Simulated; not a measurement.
Geometry relaxation of C (part 1 of 2)

- system: C (P6₃/mmc, 2 atoms in the cell)
- method: DFT, PBE, PAW with the program's earlier generated frozen-core files (soft_1), scalar-relativistic, PAW set soft_1, no spin polarisation

The structure was built on a prototype by a generator; it need not be a known phase. It belongs to a series of runs on one base structure; here: cell and atoms relaxed from a first guess. Figures and captions count atoms from 1; the log counts them from 0 in places.

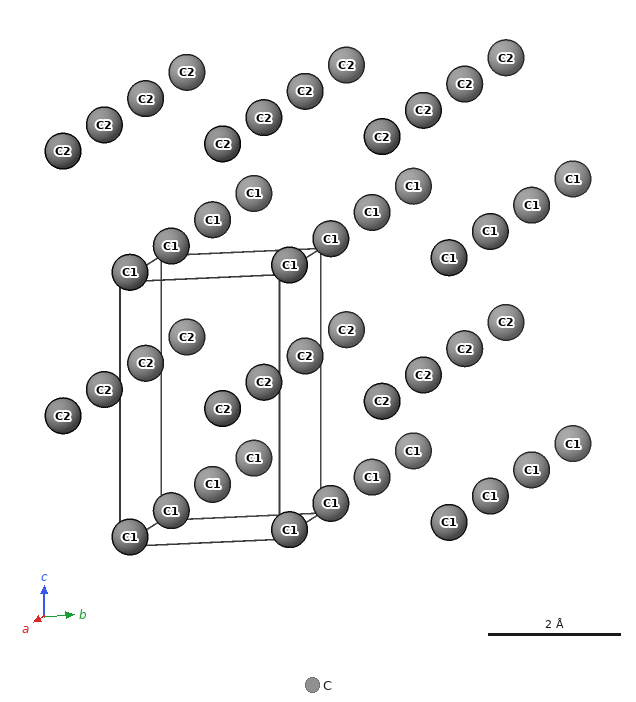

*The starting structure (ball-and-stick view of the cell of the calculation, repeated 4 × 3 × 2, seen slightly off an axis; atoms are numbered from 1 in the order of the input). An atom can appear more than once, as a periodic image.*

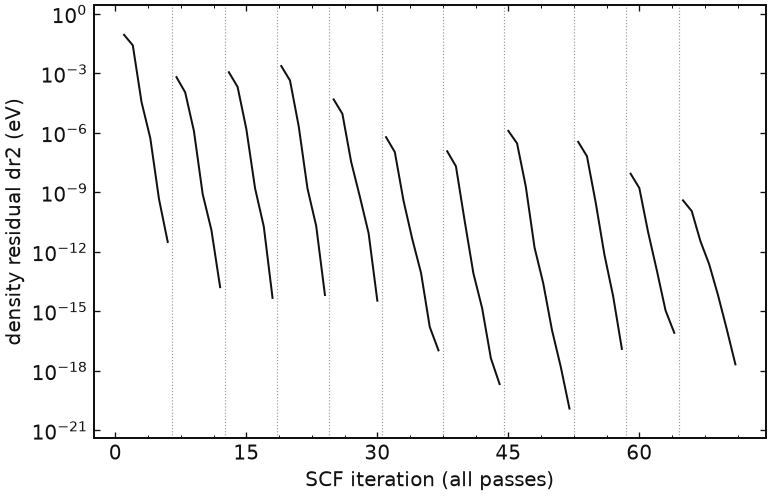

*Convergence of the self-consistent field: density residual dr2 against the SCF iteration. The dotted lines part the SCF passes of the relaxation: geometry steps, rejected trials and re-solves on a re-selected basis.*

The 11 passes take 6 to 8 iterations each, 71 in all.

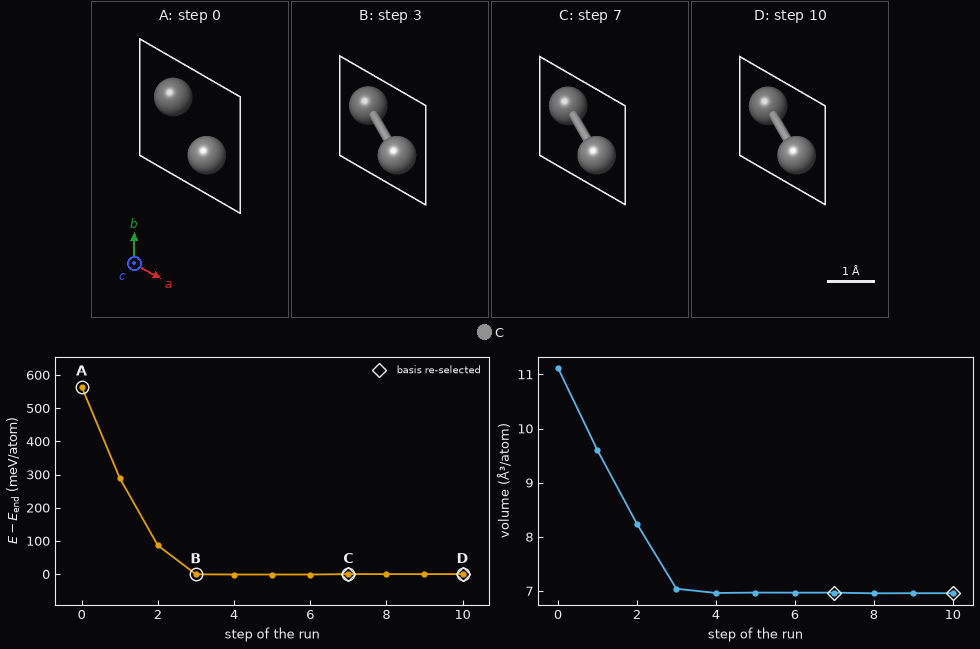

*Frames of the relaxation (ball-and-stick view of the cell of the calculation, along the c axis) above the curves, on which the letters mark them (the first geometry is step 0 here and step 1 in the log).*

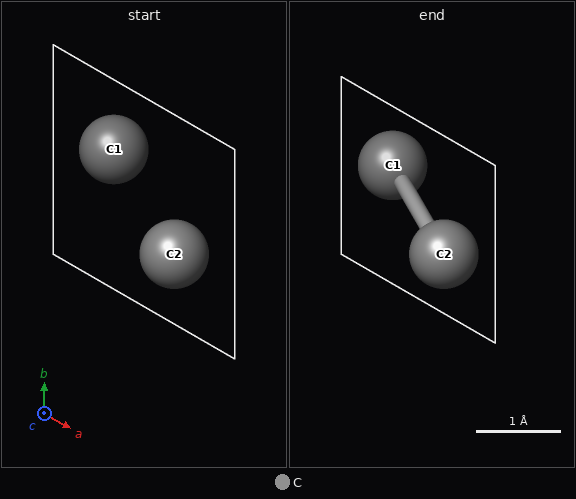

*Before (left) and after (right) the relaxation, at one scale (ball-and-stick view of the cell of the calculation, along the c axis).*

The atoms keep their places relative to the cell (all moves are under 0.005 Å). Cell: a = b 2.512 → 2.130 Å (−15.2 %), c 4.070 → 3.541 Å (−13.0 %). Volume −37.4 %. Among the contacts that change: C1–C1 2.512 → 2.130 Å, C1–C2 2.499 → 2.156 Å. The space group stays P6_3/mmc (No. 194). Over 8 geometry steps the energy falls by 565 meV per atom. All forces vanish by symmetry, so only the cell relaxes. The pressure goes from −29.92 to −0.01 GPa. 1 further SCF at an unchanged geometry re-selected the plane-wave basis for the new cell. The energy change given includes the shifts at the re-selections in mid-walk, which come without any move. A last SCF at the same geometry on a re-selected plane-wave basis shifts the energy by +0.0 meV per atom. (Atoms are counted from 1 in the order of the input.)

The input that produced these results follows, with the program's output.

## Input file
```yaml
crystal:
  lattice:
    - [2.5123336524, 0.0, 0.0]
    - [-1.2561668262, 2.1757447658, 0.0]
    - [0.0, 0.0, 4.0699805169]
  atoms:
    - { symbol: C, position: [0.3333333333, 0.6666666667, 0.25] }
    - { symbol: C, position: [0.6666666667, 0.3333333333, 0.75] }
kpoints:
  mp_grid: { grid: [17, 17, 9] }
scf:
  occupations: { method: fermi_dirac, width: 0.03 }
hamiltonian:
  xc: pbe
  pseudopotentials: { kind: paw, paw: { folder: soft_1 } }
output:
  forces: true
  stress: true
relax:
  f_tol: 0.005
  max_steps: 80
  cell: {}
```

Run as:
```bash
dft run input.yaml --threads 1 --pin off --max-ram 2048MiB --backend cpu --events-out ev --progress --plain --runs-dir out
```

## Log
```
Engine: dft, aarch64-unknown-linux-gnu
Pseudopotentials: kind: paw
Pseudopotential: C, paw, valence charge 4, recommended cutoff 420 eV (normal), [file]
Functional definition: PBE
  parameter kappa = 0.804
  parameter beta = 0.06672455060314922
  exchange = pbe_x(kappa = kappa, mu = beta*pi^2/3)
  correlation = pbe_c(beta = beta)
Crystal: 2 atoms, lattice volume = 22.247 Å³
Basis set: ecut = 420 eV, 415 PW (Γ), exchange–correlation on 36×36×60 points (8 copies of the dense FFT grid, shifted against one another)
Bands: 8, of which v1, the nominal top of the filled ones, is band 4 counted from 1 (3 counted from 0)
Symmetry: 24 space group operations
Space group: P63/mmc (ITA 194), of the structure as read, at distance tolerance 2.8e-5 Å
k-points: 165 of 2601
Non-local potential: C, projectors of the file, l = 0: 2, l = 1: 2, l = 2: 1
PAW form: soft (Blöchl's): semilocal exchange-correlation on the pseudo side does not see the compensation charge
PAW one-centre angular grid: C, 110 points (default); XC on 64 Gauss nodes
Initial density: superposition of atomic densities (chi_scale 0.1, normalization cell)
Initial wavefunctions: pseudopotential atomic-orbital guess
Functional: x = pbe(κ = 0.804, μ = 0.2195149727645171), c = pbe(β = 0.06672455060314922)
SCF iter   1: F=—  HF=-491.804417 eV  |F-HF|=—  |Δ(HF+E_count)|=         —  Δρ=2.26e-2  dr2=8.82e-2  ethr=3.10e-3  ⟨swp⟩=4.5  Hψ=7598  notcnv=0
preconditioner: auto → none  [metal: Δε(μ)=0.005 eV  Ē_g=8.336 eV  σ=0.030 eV  W_gap=0.04  n_scr=2 (ndim 8)  ℏωp=22.3 eV  f_vac=0.000  D(μ)=1.18/eV (n_scr^D=10)  sad-step TF]
SCF iter   2: F=—  HF=-491.776615 eV  |F-HF|=—  |Δ(HF+E_count)|=   2.78e-2  Δρ=1.21e-2  dr2=2.62e-2  ethr=1.10e-3  ⟨swp⟩=2.0  Hψ=3234  notcnv=0  defer=43
SCF iter   3: F=—  HF=-491.766413 eV  |F-HF|=—  |Δ(HF+E_count)|=   1.02e-2  Δρ=7.23e-4  dr2=3.59e-5  ethr=3.27e-4  ⟨swp⟩=2.9  Hψ=2521  notcnv=0  defer=43
SCF iter   4: F=—  HF=-491.766481 eV  |F-HF|=—  |Δ(HF+E_count)|=   6.74e-5  Δρ=5.55e-5  dr2=5.56e-7  ethr=4.49e-7  ⟨swp⟩=2.1  Hψ=1895  notcnv=0  defer=43
iter 5 did not close the SCF: its close was put off for the readings that it lacked (scf_convergence_deferred on its scf_iter line)
SCF iter   5: F=-491.766481 eV  HF=-491.766481 eV  |F-HF|=6.54e-11  |Δ(HF+E_count)|=   1.60e-7  Δρ=1.71e-6  dr2=4.61e-10  ethr=6.95e-9  ⟨swp⟩=2.9  Hψ=1941  notcnv=0  defer=43
SCF iter   6: F=-491.766481 eV  HF=-491.766481 eV  |F-HF|=1.14e-12  |Δ(HF+E_count)|=  6.22e-11  Δρ=1.51e-7  dr2=3.18e-12  ethr=5.76e-12  ⟨swp⟩=1.0  Hψ=3891  notcnv=0
SCF 1 converged in 6 iterations: F = -491.766481 eV  dr2 = 3.18e-12
  greatest PAW one-centre occupation: 0.772 electrons in one spin orbital (limit 2), on the C atom at site 1 (counted from 0), in its partial waves of l = 0
relax step   1: F+E_penalty+E_count = -491.76648062 eV  Δ(F+E_penalty+E_count) = +0.000e0 eV  max|allowed force component| = 3.053e-16 eV/Å  Δτ_max = 0.0000 Å  P = -29.919 GPa  Ω = 22.247 Å³  (6 SCF iters, dr2 threshold 1.00e-7 eV, accepted)
Crystal: 2 atoms, lattice volume = 19.205 Å³
Basis set: ecut = 420 eV, 373 PW (Γ), exchange–correlation on 36×36×60 points (8 copies of the dense FFT grid, shifted against one another)
Initial density: handed on by an earlier stage of this run
Initial wavefunctions: those handed on with the density
iter 1 solved again at ethr=7.91e-6 eV; its pass at ethr=3.10e-3 eV (dr2=6.33e-4 eV) is discarded
SCF iter   1: F=—  HF=-492.317139 eV  |F-HF|=—  |Δ(HF+E_count)|=         —  Δρ=2.20e-3  dr2=6.46e-4  ethr=7.91e-6  ⟨swp⟩=1.0  Hψ=10230  notcnv=0
preconditioner: auto → none  [metal: Δε(μ)=0.013 eV  Ē_g=9.073 eV  σ=0.030 eV  W_gap=0.11  n_scr=2 (ndim 8)  ℏωp=24.0 eV  f_vac=0.000  D(μ)=0.85/eV (n_scr^D=2)]
SCF iter   2: F=—  HF=-492.317279 eV  |F-HF|=—  |Δ(HF+E_count)|=   1.40e-4  Δρ=9.58e-4  dr2=1.11e-4  ethr=7.91e-6  ⟨swp⟩=2.0  Hψ=1975  notcnv=0
SCF iter   3: F=—  HF=-492.317387 eV  |F-HF|=—  |Δ(HF+E_count)|=   1.07e-4  Δρ=1.21e-4  dr2=1.24e-6  ethr=1.39e-6  ⟨swp⟩=2.6  Hψ=1951  notcnv=0
iter 4 did not close the SCF: its close was put off for the readings that it lacked (scf_convergence_deferred on its scf_iter line)
SCF iter   4: F=-492.317389 eV  HF=-492.317389 eV  |F-HF|=2.58e-9  |Δ(HF+E_count)|=   2.37e-6  Δρ=3.50e-6  dr2=8.31e-10  ethr=1.55e-8  ⟨swp⟩=2.1  Hψ=1969  notcnv=0
iter 5 did not close the SCF: its close was put off for the readings that it lacked (scf_convergence_deferred on its scf_iter line)
SCF iter   5: F=-492.317389 eV  HF=-492.317389 eV  |F-HF|=3.01e-11  |Δ(HF+E_count)|=   3.20e-9  Δρ=4.33e-7  dr2=1.27e-11  ethr=1.04e-11  ⟨swp⟩=2.1  Hψ=1983  notcnv=0
SCF iter   6: F=-492.317389 eV  HF=-492.317389 eV  |F-HF|=1.14e-13  |Δ(HF+E_count)|=  3.31e-11  Δρ=1.38e-8  dr2=1.67e-14  ethr=1.00e-12  ⟨swp⟩=1.0  Hψ=3817  notcnv=0
SCF 2 converged in 6 iterations: F = -492.317389 eV  dr2 = 1.67e-14
  greatest PAW one-centre occupation: 0.766 electrons in one spin orbital (limit 2), on the C atom at site 1 (counted from 0), in its partial waves of l = 0
relax step   2: F+E_penalty+E_count = -492.31738889 eV  Δ(F+E_penalty+E_count) = -5.509e-1 eV  max|allowed force component| = 2.961e-16 eV/Å  Δτ_max = 0.0000 Å  P = -26.844 GPa  Ω = 19.205 Å³  energy of the carried Pulay correction = +3.224e-3 eV  (6 SCF iters, dr2 threshold 2.00e-7 eV, accepted)
Crystal: 2 atoms, lattice volume = 16.484 Å³
Basis set: ecut = 420 eV, 313 PW (Γ), exchange–correlation on 36×36×60 points (8 copies of the dense FFT grid, shifted against one another)
iter 1 solved again at ethr=1.41e-5 eV; its pass at ethr=3.10e-3 eV (dr2=1.13e-3 eV) is discarded
SCF iter   1: F=—  HF=-492.722848 eV  |F-HF|=—  |Δ(HF+E_count)|=         —  Δρ=3.29e-3  dr2=1.15e-3  ethr=1.41e-5  ⟨swp⟩=1.0  Hψ=10268  notcnv=0
preconditioner: auto → none  [metal: Δε(μ)=0.035 eV  Ē_g=10.106 eV  σ=0.030 eV  W_gap=0.28  n_scr=2 (ndim 8)  ℏωp=25.9 eV  f_vac=0.000  D(μ)=0.55/eV (n_scr^D=2)]
SCF iter   2: F=—  HF=-492.723040 eV  |F-HF|=—  |Δ(HF+E_count)|=   1.92e-4  Δρ=1.47e-3  dr2=2.09e-4  ethr=1.41e-5  ⟨swp⟩=1.9  Hψ=1793  notcnv=0
SCF iter   3: F=—  HF=-492.723190 eV  |F-HF|=—  |Δ(HF+E_count)|=   1.50e-4  Δρ=1.54e-4  dr2=1.57e-6  ethr=2.62e-6  ⟨swp⟩=2.8  Hψ=1968  notcnv=0
SCF iter   4: F=—  HF=-492.723195 eV  |F-HF|=—  |Δ(HF+E_count)|=   4.90e-6  Δρ=5.04e-6  dr2=1.61e-9  ethr=1.96e-8  ⟨swp⟩=2.1  Hψ=1936  notcnv=0
iter 5 did not close the SCF: its close was put off for the readings that it lacked (scf_convergence_deferred on its scf_iter line)
SCF iter   5: F=-492.723195 eV  HF=-492.723195 eV  |F-HF|=4.55e-11  |Δ(HF+E_count)|=   4.06e-9  Δρ=6.03e-7  dr2=1.90e-11  ethr=2.01e-11  ⟨swp⟩=2.1  Hψ=1992  notcnv=0
SCF iter   6: F=-492.723195 eV  HF=-492.723195 eV  |F-HF|=5.68e-14  |Δ(HF+E_count)|=  4.89e-11  Δρ=9.56e-9  dr2=4.81e-15  ethr=1.00e-12  ⟨swp⟩=1.0  Hψ=3870  notcnv=0
SCF 3 converged in 6 iterations: F = -492.723195 eV  dr2 = 4.81e-15
  greatest PAW one-centre occupation: 0.757 electrons in one spin orbital (limit 2), on the C atom at site 1 (counted from 0), in its partial waves of l = 0
relax step   3: F+E_penalty+E_count = -492.72319474 eV  Δ(F+E_penalty+E_count) = -4.058e-1 eV  max|allowed force component| = 6.476e-16 eV/Å  Δτ_max = 0.0000 Å  P = -19.116 GPa  Ω = 16.484 Å³  energy of the carried Pulay correction = +6.540e-3 eV  (6 SCF iters, dr2 threshold 2.00e-7 eV, accepted)
Crystal: 2 atoms, lattice volume = 14.083 Å³
Basis set: ecut = 420 eV, 287 PW (Γ), exchange–correlation on 36×36×60 points (8 copies of the dense FFT grid, shifted against one another)
iter 1 solved again at ethr=2.91e-5 eV; its pass at ethr=3.10e-3 eV (dr2=2.33e-3 eV) is discarded
SCF iter   1: F=—  HF=-492.897475 eV  |F-HF|=—  |Δ(HF+E_count)|=         —  Δρ=5.25e-3  dr2=2.36e-3  ethr=2.91e-5  ⟨swp⟩=1.0  Hψ=10353  notcnv=0
preconditioner: auto → none  [metal: Δε(μ)=0.019 eV  Ē_g=11.356 eV  σ=0.030 eV  W_gap=0.16  n_scr=2 (ndim 8)  ℏωp=28.0 eV  f_vac=0.000  D(μ)=0.71/eV (n_scr^D=2)]
SCF iter   2: F=—  HF=-492.897569 eV  |F-HF|=—  |Δ(HF+E_count)|=   9.35e-5  Δρ=2.34e-3  dr2=4.41e-4  ethr=2.91e-5  ⟨swp⟩=2.2  Hψ=2093  notcnv=0
SCF iter   3: F=—  HF=-492.897744 eV  |F-HF|=—  |Δ(HF+E_count)|=   1.75e-4  Δρ=2.04e-4  dr2=2.14e-6  ethr=5.52e-6  ⟨swp⟩=2.4  Hψ=1993  notcnv=0
SCF iter   4: F=—  HF=-492.897744 eV  |F-HF|=—  |Δ(HF+E_count)|=   8.51e-7  Δρ=5.67e-6  dr2=1.59e-9  ethr=2.68e-8  ⟨swp⟩=2.4  Hψ=1930  notcnv=0
iter 5 did not close the SCF: its close was put off for the readings that it lacked (scf_convergence_deferred on its scf_iter line)
SCF iter   5: F=-492.897744 eV  HF=-492.897744 eV  |F-HF|=5.58e-11  |Δ(HF+E_count)|=   3.71e-9  Δρ=7.23e-7  dr2=2.03e-11  ethr=1.98e-11  ⟨swp⟩=2.1  Hψ=1963  notcnv=0
SCF iter   6: F=-492.897744 eV  HF=-492.897744 eV  |F-HF|=2.27e-13  |Δ(HF+E_count)|=  5.91e-11  Δρ=1.22e-8  dr2=6.73e-15  ethr=1.00e-12  ⟨swp⟩=1.0  Hψ=3895  notcnv=0
SCF 4 converged in 6 iterations: F = -492.897744 eV  dr2 = 6.73e-15
  greatest PAW one-centre occupation: 0.746 electrons in one spin orbital (limit 2), on the C atom at site 1 (counted from 0), in its partial waves of l = 0
relax step   4: F+E_penalty+E_count = -492.89774449 eV  Δ(F+E_penalty+E_count) = -1.745e-1 eV  max|allowed force component| = 2.591e-16 eV/Å  Δτ_max = 0.0000 Å  P = -1.337 GPa  Ω = 14.083 Å³  energy of the carried Pulay correction = +9.878e-3 eV  (6 SCF iters, dr2 threshold 2.00e-7 eV, accepted)
Crystal: 2 atoms, lattice volume = 13.925 Å³
iter 1 solved again at ethr=5.36e-7 eV; its pass at ethr=3.10e-3 eV (dr2=4.29e-5 eV) is discarded
SCF iter   1: F=—  HF=-492.899034 eV  |F-HF|=—  |Δ(HF+E_count)|=         —  Δρ=7.51e-4  dr2=4.90e-5  ethr=5.36e-7  ⟨swp⟩=2.1  Hψ=10285  notcnv=0
preconditioner: auto → none  [metal: Δε(μ)=0.036 eV  Ē_g=11.473 eV  σ=0.030 eV  W_gap=0.29  n_scr=2 (ndim 8)  ℏωp=28.1 eV  f_vac=0.000  D(μ)=0.55/eV (n_scr^D=2)]
SCF iter   2: F=—  HF=-492.899030 eV  |F-HF|=—  |Δ(HF+E_count)|=   3.78e-6  Δρ=3.33e-4  dr2=9.18e-6  ethr=5.36e-7  ⟨swp⟩=1.0  Hψ=1320  notcnv=0
iter 3 did not close the SCF: its close was put off for the readings that it lacked (scf_convergence_deferred on its scf_iter line)
SCF iter   3: F=-492.899031 eV  HF=-492.899031 eV  |F-HF|=3.43e-8  |Δ(HF+E_count)|=   1.06e-6  Δρ=2.52e-5  dr2=3.50e-8  ethr=1.15e-7  ⟨swp⟩=1.8  Hψ=1858  notcnv=0
iter 4 did not close the SCF: its close was put off for the readings that it lacked (scf_convergence_deferred on its scf_iter line)
SCF iter   4: F=-492.899031 eV  HF=-492.899031 eV  |F-HF|=1.21e-10  |Δ(HF+E_count)|=   3.20e-8  Δρ=3.09e-6  dr2=6.07e-10  ethr=4.37e-10  ⟨swp⟩=2.1  Hψ=1982  notcnv=0
iter 5 did not close the SCF: its close was put off for the readings that it lacked (scf_convergence_deferred on its scf_iter line)
SCF iter   5: F=-492.899031 eV  HF=-492.899031 eV  |F-HF|=1.59e-12  |Δ(HF+E_count)|=  6.67e-11  Δρ=3.63e-7  dr2=8.81e-12  ethr=7.59e-12  ⟨swp⟩=2.0  Hψ=1968  notcnv=0
SCF iter   6: F=-492.899031 eV  HF=-492.899031 eV  |F-HF|=0.00e0  |Δ(HF+E_count)|=  6.25e-13  Δρ=7.97e-9  dr2=3.48e-15  ethr=1.00e-12  ⟨swp⟩=1.0  Hψ=3300  notcnv=0
SCF 5 converged in 6 iterations: F = -492.899031 eV  dr2 = 3.48e-15
  greatest PAW one-centre occupation: 0.744 electrons in one spin orbital (limit 2), on the C atom at site 1 (counted from 0), in its partial waves of l = 0
relax step   5: F+E_penalty+E_count = -492.89903110 eV  Δ(F+E_penalty+E_count) = -1.287e-3 eV  max|allowed force component| = 4.071e-16 eV/Å  Δτ_max = 0.0000 Å  P = +0.137 GPa  Ω = 13.925 Å³  energy of the carried Pulay correction = +1.012e-2 eV  (6 SCF iters, dr2 threshold 2.00e-7 eV, accepted)
Crystal: 2 atoms, lattice volume = 13.940 Å³
iter 1 solved again at ethr=6.42e-9 eV; its pass at ethr=3.10e-3 eV (dr2=5.14e-7 eV) is discarded
```

Cost: the run behind this (2 atoms in its input) took 16 s on one thread of Arm Neoverse V1, with a peak memory of 0.28 GiB. The host was shared, and the program was a development build.
